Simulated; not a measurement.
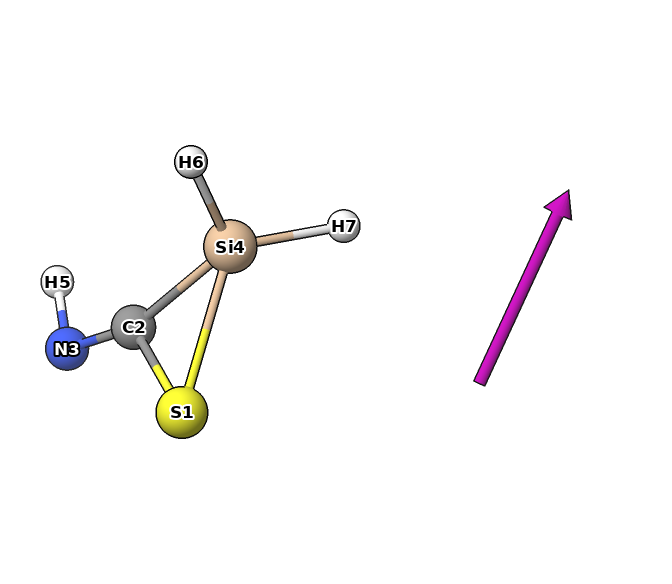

The arrow beside the molecule shows the direction of the dipole moment, from the negative to the positive end (its length means nothing). Computed geometry: PBE-D4/def2-SVP optimisation. No frequency run is at hand to confirm it as a minimum. Method: RKS PBE-D4/def2-SVP.

### Estimate the dipole moment.

2.95 D; it points from the side of S1, N3 to the side of H6, H7 (the outermost atoms at the two ends).

Cost: the run behind this (7 atoms in its input) took 6 s of wall time on 2 threads of AMD EPYC 9B45. The host was shared, so the time is rough. The program was a development build.
